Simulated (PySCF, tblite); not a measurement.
**C2H4O3, a complex of two parts: NMR shifts, interaction energy, infrared bands, spin-spin couplings and core binding energies**

What NMR shifts, interaction energy, infrared bands, spin-spin couplings and core binding energies should one expect for `O=CO` with `C=O`?

Computed with tblite 0.8.0 and PySCF 2.14.0; each step states its level. No surroundings beyond the atoms listed, unless a continuum is named. Atoms count from 0, parts from 1.

### 1 Starting point

9 atoms, charge 0, multiplicity 1; geometry: rigid parts in contact. Parts: 1 = atoms 0–4, `O=CO`, charge 0; 2 = atoms 5–8, `C=O`, charge 0.

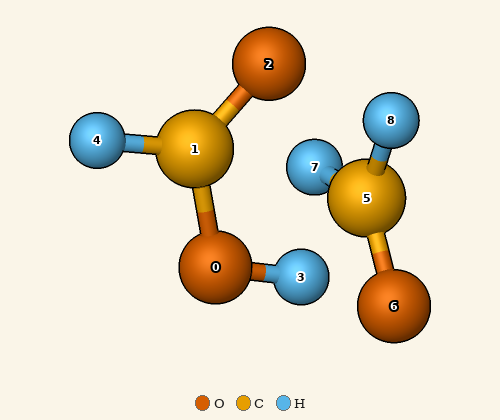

The starting geometry (oxygen orange, carbon amber, hydrogen blue), atoms numbered.

### 2 Docking the parts with GFN2-xTB

Job settings and geometry (Å):

```
{"job": {"kind": "dock", "xc": "GFN2-xTB", "basis": "xTB"}, "charge": 0, "multiplicity": 1, "parts": [{"atoms": "0-4", "charge": 0, "multiplicity": 1}, {"atoms": "5-8", "charge": 0, "multiplicity": 1}]}
O      0.785861    -0.521115    -0.125855
C     -0.417210    -0.003742     0.056338
O     -0.667796     1.159717     0.133696
H      1.458323     0.178686    -0.190605
H     -1.159178    -0.813546     0.126426
C      1.731556     1.605924    -2.155058
O      2.742006     1.103394    -1.770975
H      1.390150     1.537174    -3.201631
H      1.059577     2.178102    -1.493424
```

Method: GFN2-xTB search for minima from random contacts, gas phase.

On the command line:

```bash
$ OMP_NUM_THREADS=1 python cluster_run.py task.json out
```

One launch serves the whole session: the jobs run in the order shown.

Standard output:

```text
step      E/eV     max force
  0    -502.39563    0.453
  1    -502.39601    0.537
  2    -502.39882    0.163
  3    -502.39987    0.145
  4    -502.40424    0.324
  5    -502.40880    0.372
  6    -502.41392    0.261
  7    -502.41895    0.258
  8    -502.42594    0.479
  9    -502.43418    0.600
 10    -502.44203    0.451
 11    -502.45216    0.341
 12    -502.47241    0.429
 13    -502.49618    0.507
 14    -502.50372    0.479
 15    -502.51379    0.557
 16    -502.52011    0.239
 17    -502.52596    0.178
 18    -502.53030    0.126
 19    -502.53176    0.125
 20    -502.53287    0.103
 21    -502.53458    0.148
 22    -502.53747    0.227
 23    -502.54138    0.250
 24    -502.54600    0.294
 25    -502.54928    0.215
 26    -502.55394    0.349
 27    -502.55787    0.322
 28    -502.56163    0.197
 29    -502.56342    0.162
 30    -502.56693    0.184
 31    -502.56900    0.160
 32    -502.57031    0.140
 33    -502.57119    0.109
 34    -502.57238    0.153
 35    -502.57433    0.223
 36    -502.57769    0.313
 37    -502.58274    0.330
 38    -502.58950    0.277
 39    -502.59909    0.308
 40    -502.60634    0.551
 41    -502.61061    0.367
 42    -502.61647    0.335
 43    -502.61855    0.187
 44    -502.62014    0.129
 45    -502.62117    0.108
 46    -502.62163    0.080
 47    -502.62228    0.078
 48    -502.62304    0.095
 49    -502.62392    0.098
 50    -502.62450    0.116
 51    -502.62504    0.081
 52    -502.62557    0.100
 53    -502.62608    0.144
 54    -502.62666    0.112
 55    -502.62722    0.113
 56    -502.62771    0.088
 57    -502.62797    0.085
 58    -502.62844    0.099
 59    -502.62902    0.065
 60    -502.62980    0.097
 61    -502.63087    0.121
 62    -502.63230    0.145
 63    -502.63361    0.114
 64    -502.63422    0.038
 65    -502.63440    0.036
 66    -502.63449    0.040
 67    -502.63459    0.035
 68    -502.63479    0.043
 69    -502.63524    0.052
 70    -502.63615    0.108
 71    -502.63724    0.124
 72    -502.63798    0.098
 73    -502.63834    0.030
 74    -502.63858    0.030
 75    -502.63864    0.032
 76    -502.63871    0.023
 77    -502.63875    0.021
 78    -502.63881    0.026
 79    -502.63888    0.029
 80    -502.63895    0.027
 81    -502.63904    0.028
 82    -502.63918    0.031
 83    -502.63941    0.044
 84    -502.63975    0.047
 85    -502.64014    0.062
 86    -502.64051    0.057
 87    -502.64069    0.027
 88    -502.64072    0.031
 89    -502.64074    0.005

distinct minima (kcal/mol above the one taken): 0.00 2.88 0.45 4.97 6.36
by PBE0-D3(BJ)/def2-SVP single points: 0.00 4.93 6.57 8.55 -
binding energy -8.190 kcal/mol
```

Step by step:

```tsv
step	energy from step 0 (eV)	largest force (eV/Å)
0	0.0000	0.4526
3	-0.0042	0.1452
6	-0.0183	0.2606
9	-0.0386	0.5996
12	-0.0768	0.4294
15	-0.1182	0.5565
18	-0.1347	0.1263
21	-0.1390	0.1484
24	-0.1504	0.2948
27	-0.1622	0.3220
30	-0.1713	0.1841
33	-0.1756	0.1081
36	-0.1821	0.3126
39	-0.2035	0.3082
42	-0.2208	0.3358
45	-0.2255	0.1077
48	-0.2274	0.0947
51	-0.2294	0.0808
54	-0.2310	0.1121
57	-0.2323	0.0847
60	-0.2342	0.0968
63	-0.2380	0.1140
66	-0.2389	0.0396
69	-0.2396	0.0516
72	-0.2424	0.0983
75	-0.2430	0.0320
78	-0.2432	0.0252
81	-0.2434	0.0282
84	-0.2441	0.0467
87	-0.2451	0.0269
89	-0.2451	0.0055
```

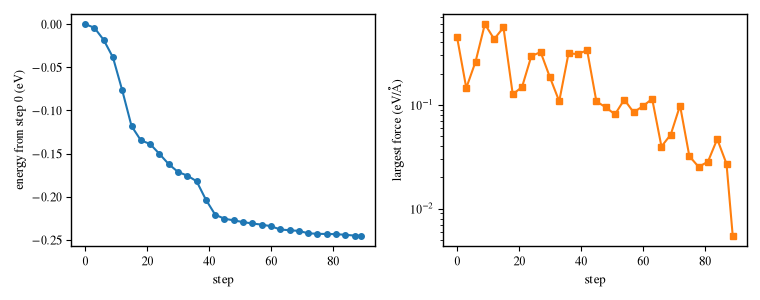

Energy and force, step by step.

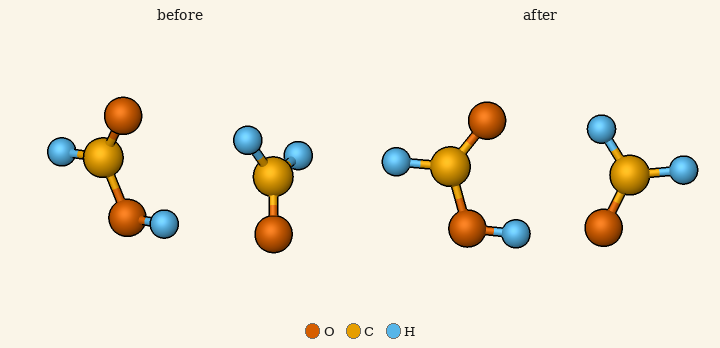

Before and after, at one scale.

Close pairs (by a distance rule), those that changed most:

```tsv
bond	before (Å)	after (Å)	change (Å)
O0–H3	0.973	0.993	+0.021
O0–C1	1.322	1.308	-0.014
C5–O6	1.192	1.200	+0.008
C1–O2	1.193	1.199	+0.007
C5–H8	1.103	1.099	-0.004
C5–H7	1.103	1.100	-0.003
C1–H4	1.101	1.102	+0.002
```

Contacts between the parts in the structure taken on (a selection, picked against the atoms' radii; other short pairs can be missing):

```tsv
atoms	distance (Å)	kind (by distance and angle)	angle (°)
H3···O6	1.79	hydrogen bond	170
H8···O2	2.33	weak hydrogen bond	126
```

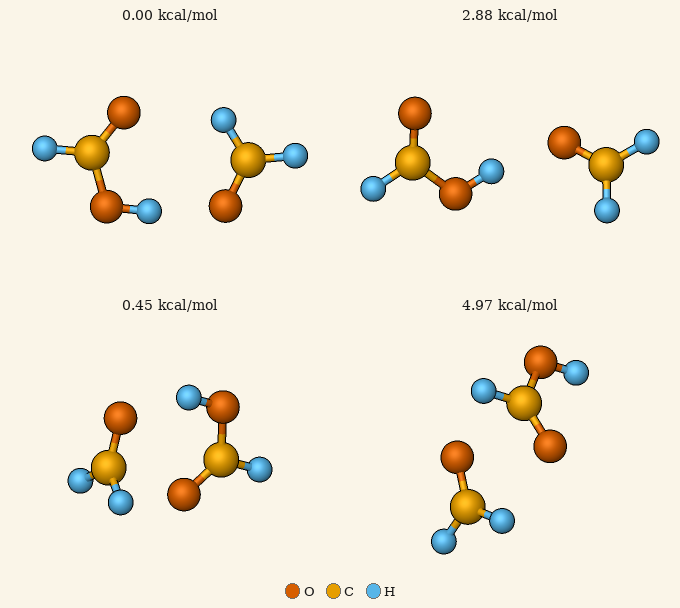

The minima found from 6 starts, with xTB energies counted from the lowest.

### 3 Relaxing the molecule at PBE0-D3(BJ)/def2-SVPD

Job settings and geometry (Å):

```
{"job": {"xc": "PBE0", "basis": "def2-SVPD", "d3": "d3bj", "grid": 2, "kind": "geom", "shake": 0.01}, "charge": 0, "multiplicity": 1, "parts": [{"atoms": "0-4", "charge": 0, "multiplicity": 1}, {"atoms": "5-8", "charge": 0, "multiplicity": 1}]}
O      0.812899    -0.679829     0.124747
C     -0.368113    -0.048807     0.194278
O     -0.711136     0.927297    -0.430142
H      1.429895    -0.206368    -0.533390
H     -1.020816    -0.559133     0.911729
C      1.692603     1.750246    -2.232692
O      2.252985     0.793973    -1.740927
H      2.211272     2.387161    -2.980327
H      0.667950     2.036905    -1.942913
```

Standard output:

```text
step   0  E = -303.74480505  max force = 0.021254
step   1  E = -303.74654065  max force = 0.006482
step   2  E = -303.74657047  max force = 0.003747
step   3  E = -303.74657537  max force = 0.005537
step   4  E = -303.74670371  max force = 0.001723
step   5  E = -303.74664706  max force = 0.003577
step   6  E = -303.74672332  max force = 0.000829
step   7  E = -303.74669696  max force = 0.002078
step   8  E = -303.74672419  max force = 0.000821
step   9  E = -303.74672798  max force = 0.000122
optimisation converged
```

Wall time 46 s (1 thread of Intel Xeon 6975P-C, shared host); peak memory 0.57 GiB.

Relaxation path: (the energy doesn't fall at every step)

```tsv
step	energy from step 0 (eV)	largest force component (eV/Å)
0	0.0000	1.0929
1	-0.0472	0.3333
2	-0.0480	0.1927
3	-0.0482	0.2847
4	-0.0517	0.0886
5	-0.0501	0.1839
6	-0.0522	0.0426
7	-0.0515	0.1069
8	-0.0522	0.0422
9	-0.0523	0.0063
```

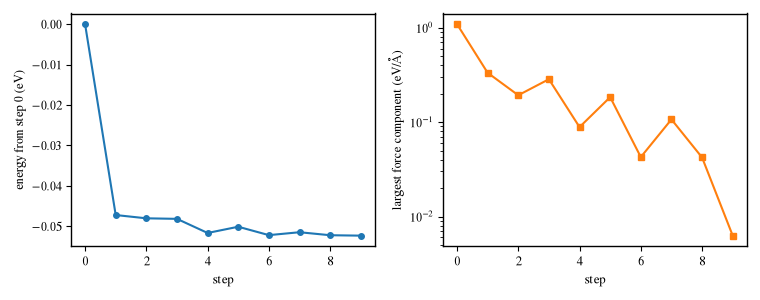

Energy and force, step by step.

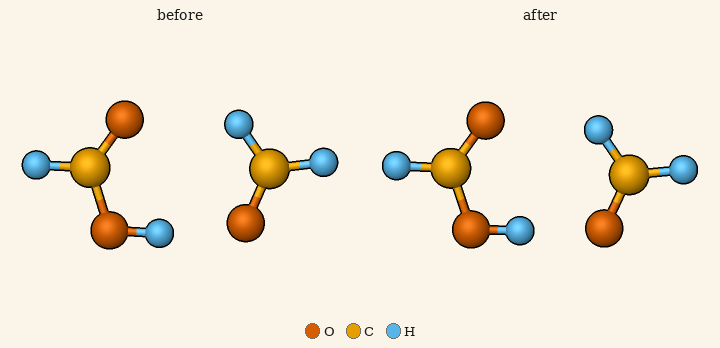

The geometry before (left) and after (right).

Distances of close pairs at the start and the end, largest changes first:

```tsv
bond	before (Å)	after (Å)	change (Å)
O0–H3	1.019	0.993	-0.026
O0–C1	1.341	1.316	-0.025
C1–H4	1.096	1.107	+0.011
C5–H8	1.103	1.110	+0.007
C5–O6	1.213	1.208	-0.004
C1–O2	1.208	1.207	-0.002
C5–H7	1.111	1.111	-0.000
```

The end geometry stands in the next job.

```tsv
at the end point	value
point group (found at 0.08 Å tolerance)	Cs
rotational constants (GHz, main isotopes)	9.454, 2.867, 2.200
dipole moment (D)	1.78
```

Contacts at the end point (a selection, picked against the atoms' radii; other short pairs can be missing):

```tsv
atoms	distance (Å)	kind (by distance and angle)	angle (°)
H3···O6	1.72	hydrogen bond	177
H8···O2	2.31	weak hydrogen bond	129
```

Against the parts relaxed at this level the binding energy is -11.16 kcal/mol, without counterpoise.

### 4 NMR shieldings: PBE0/pcSseg-2

Job settings and geometry (Å):

```
{"job": {"kind": "nmr", "xc": "PBE0", "basis": "pcSseg-2"}, "charge": 0, "multiplicity": 1, "parts": [{"atoms": "0-4", "charge": 0, "multiplicity": 1}, {"atoms": "5-8", "charge": 0, "multiplicity": 1}]}
O      0.785712    -0.610411     0.105919
C     -0.375295     0.000667     0.203197
O     -0.713354     0.975682    -0.422536
H      1.353642    -0.147302    -0.563723
H     -1.025202    -0.497776     0.948174
C      1.735589     1.679751    -2.232498
O      2.271164     0.721019    -1.728659
H      2.272909     2.289473    -2.989494
H      0.701334     1.967896    -1.951079
```

Method: GIAO PBE0/pcSseg-2 NMR shielding, non-relativistic, gas phase.

Standard output:

```text
coarse grid: 7912 points
cycle   1  E = -303.8673287567  dE =  7.352e-01  |g| = 1.089e+00  |ddm| = 1.957e+00
cycle   2  E = -303.2977327788  dE =  5.696e-01  |g| = 2.054e+00  |ddm| = 1.520e+00
cycle   3  E = -304.0707120943  dE = -7.730e-01  |g| = 2.634e-01  |ddm| = 1.133e+00
cycle   4  E = -304.0816820563  dE = -1.097e-02  |g| = 9.748e-02  |ddm| = 1.390e-01
cycle   5  E = -304.0831927247  dE = -1.511e-03  |g| = 2.195e-02  |ddm| = 4.351e-02
cycle   6  E = -304.0832629478  dE = -7.022e-05  |g| = 1.208e-02  |ddm| = 1.506e-02
cycle   7  E = -304.0832879539  dE = -2.501e-05  |g| = 2.636e-03  |ddm| = 5.970e-03
cycle   8  E = -304.0832892059  dE = -1.252e-06  |g| = 5.590e-04  |ddm| = 1.498e-03
final grid: 77528 points
cycle   9  E = -304.0735594272  dE = -5.583e-05  |g| = 1.086e-02  |ddm| = 2.649e-02
cycle  10  E = -304.0735093410  dE =  5.009e-05  |g| = 1.990e-02  |ddm| = 1.196e-02
cycle  11  E = -304.0735793239  dE = -6.998e-05  |g| = 1.854e-03  |ddm| = 8.433e-03
cycle  12  E = -304.0735799199  dE = -5.960e-07  |g| = 4.137e-04  |ddm| = 9.322e-04
cycle  13  E = -304.0735799463  dE = -2.640e-08  |g| = 1.099e-04  |ddm| = 2.130e-04
cycle  14  E = -304.0735799487  dE = -2.362e-09  |g| = 3.098e-05  |ddm| = 7.286e-05
cycle  15  E = -304.0735799488  dE = -1.017e-10  |g| = 1.880e-05  |ddm| = 2.006e-05
converged SCF energy = -304.0735799488

GIAO shielding tensors (ppm)
atom      isotropic    diamagn.    paramagn.     s11        s22        s33       span
  0 O      101.239     392.278    -291.038    -72.708    171.270    205.156    277.863
  1 C       12.861     250.573    -237.712    -88.339     46.304     80.618    168.957
  2 O      -87.127     398.254    -485.381   -338.203   -191.017    267.839    606.043
  3 H       19.379      29.932     -10.553     11.734     15.262     31.140     19.406
  4 H       23.358      29.149      -5.790     19.853     23.737     26.485      6.632
  5 C      -34.959     250.328    -285.287   -122.606    -90.627    108.355    230.961
  6 O     -371.059     396.261    -767.320  -1034.217   -481.060    402.099   1436.316
  7 H       21.305      24.862      -3.557     20.201     21.451     22.264      2.064
  8 H       20.751      32.036     -11.285     18.965     19.362     23.925      4.960

== part 1 alone, relaxed ==
coarse grid: 4504 points
cycle   1  E = -189.5063823953  dE =  5.232e-01  |g| = 8.807e-01  |ddm| = 1.500e+00
cycle   2  E = -189.1715919340  dE =  3.348e-01  |g| = 1.605e+00  |ddm| = 1.205e+00
cycle   3  E = -189.6336692933  dE = -4.621e-01  |g| = 2.698e-01  |ddm| = 8.977e-01
cycle   4  E = -189.6460246274  dE = -1.236e-02  |g| = 7.428e-02  |ddm| = 1.377e-01
cycle   5  E = -189.6469306707  dE = -9.060e-04  |g| = 1.256e-02  |ddm| = 3.216e-02
cycle   6  E = -189.6469616160  dE = -3.095e-05  |g| = 3.359e-03  |ddm| = 8.148e-03
cycle   7  E = -189.6469637530  dE = -2.137e-06  |g| = 7.092e-04  |ddm| = 2.072e-03
final grid: 44368 points
cycle   8  E = -189.6404855594  dE = -3.238e-05  |g| = 8.364e-03  |ddm| = 1.761e-02
cycle   9  E = -189.6404587863  dE =  2.677e-05  |g| = 1.487e-02  |ddm| = 9.026e-03
cycle  10  E = -189.6404968807  dE = -3.809e-05  |g| = 1.755e-03  |ddm| = 6.458e-03
cycle  11  E = -189.6404974238  dE = -5.431e-07  |g| = 2.887e-04  |ddm| = 8.181e-04
cycle  12  E = -189.6404974366  dE = -1.279e-08  |g| = 7.216e-05  |ddm| = 1.343e-04
cycle  13  E = -189.6404974377  dE = -1.074e-09  |g| = 1.158e-05  |ddm| = 4.789e-05
cycle  14  E = -189.6404974377  dE = -2.581e-11  |g| = 1.585e-06  |ddm| = 7.442e-06
converged SCF energy = -189.6404974377

GIAO shielding tensors (ppm)
atom      isotropic    diamagn.    paramagn.     s11        s22        s33       span
  0 O      117.700     389.667    -271.967    -48.160    151.979    249.281    297.441
  1 C       16.775     249.110    -232.335    -91.141     62.185     79.280    170.421
  2 O     -110.159     395.590    -505.750   -364.129   -226.637    260.288    624.418
  3 H       25.312      31.080      -5.769     20.695     23.214     32.026     11.331
  4 H       23.400      28.077      -4.677     20.137     23.560     26.504      6.368

== part 2 alone, relaxed ==
coarse grid: 3416 points
cycle   1  E = -114.3190487107  dE =  2.081e-01  |g| = 7.165e-01  |ddm| = 1.267e+00
cycle   2  E = -113.9152898749  dE =  4.038e-01  |g| = 1.597e+00  |ddm| = 1.536e+00
cycle   3  E = -114.4208413740  dE = -5.056e-01  |g| = 3.556e-02  |ddm| = 1.206e+00
cycle   4  E = -114.4210449066  dE = -2.035e-04  |g| = 2.373e-02  |ddm| = 3.968e-02
cycle   5  E = -114.4211655963  dE = -1.207e-04  |g| = 5.910e-03  |ddm| = 1.424e-02
cycle   6  E = -114.4211721563  dE = -6.560e-06  |g| = 1.424e-03  |ddm| = 4.320e-03
final grid: 33160 points
cycle   7  E = -114.4185555034  dE = -6.979e-06  |g| = 9.967e-03  |ddm| = 1.544e-02
cycle   8  E = -114.4184969303  dE =  5.857e-05  |g| = 2.048e-02  |ddm| = 1.226e-02
cycle   9  E = -114.4185733666  dE = -7.644e-05  |g| = 6.674e-04  |ddm| = 9.061e-03
cycle  10  E = -114.4185734652  dE = -9.866e-08  |g| = 8.243e-05  |ddm| = 4.978e-04
cycle  11  E = -114.4185734667  dE = -1.496e-09  |g| = 1.961e-05  |ddm| = 5.006e-05
cycle  12  E = -114.4185734668  dE = -8.487e-11  |g| = 1.288e-06  |ddm| = 1.799e-05
converged SCF energy = -114.4185734668

GIAO shielding tensors (ppm)
atom      isotropic    diamagn.    paramagn.     s11        s22        s33       span
  0 C      -20.385     248.544    -268.929   -111.529    -46.593     96.965    208.495
  1 O     -448.927     392.437    -841.364  -1227.722   -529.202    410.144   1637.866
  2 H       21.241      28.671      -7.430     20.771     21.303     21.649      0.878
  3 H       21.245      28.669      -7.424     20.805     21.294     21.637      0.832
```

It took 22 s on 1 thread of Intel Xeon 6975P-C, shared host; peak memory 0.81 GiB.

No reference compound was run at this level, so shieldings alone are listed.

```tsv
atoms	environment	σ (ppm)
C5	carbon bonded to O, 2 H	-35.0
C1	carbon bonded to 2 O, H	12.9
H3	hydrogen on an oxygen bonded to C	19.38
H8	hydrogen on a carbon bonded to O	20.75
H7	hydrogen on a carbon bonded to O	21.31
H4	hydrogen on a carbon bonded to 2 O	23.36
O6	oxygen bonded to C	-371.1
O2	oxygen bonded to C	-87.1
O0	oxygen bonded to C, H	101.2
```

Charges from the same density, by scheme (e):

```tsv
atoms	Mulliken	IAO	Hirshfeld	ESP fit
O0	-0.32	-0.49	-0.19	-0.62
C1	0.43	0.42	0.17	0.61
O2	-0.46	-0.49	-0.27	-0.57
C5	0.29	0.15	0.13	0.37
O6	-0.36	-0.36	-0.16	-0.43
```

Mulliken charges:

```tsv
atom	value (e)
O0	-0.32
C1	0.43
O2	-0.46
H3	0.24
H4	0.05
C5	0.29
O6	-0.36
H7	0.05
H8	0.08
```

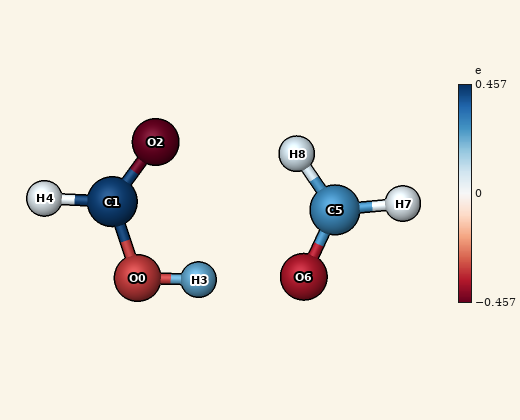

Mulliken charges, as colours on the atoms.

Mayer bond orders: O0–C1 1.21, C1–O2 1.91, C5–O6 1.94.

What binding changes (parts relaxed alone, same level, their own basis):

```tsv
atom	σ alone (ppm)	σ in the cluster	shift on binding (ppm)
O6	-448.93	-371.06	-77.87
O2	-110.16	-87.13	-23.03
O0	117.70	101.24	+16.46
C5	-20.39	-34.96	+14.57
C1	16.77	12.86	+3.91
H3	25.31	19.38	+5.93
H8	21.25	20.75	+0.49
H7	21.24	21.31	-0.06
H4	23.40	23.36	+0.04
```

[end of part 1 of 4]
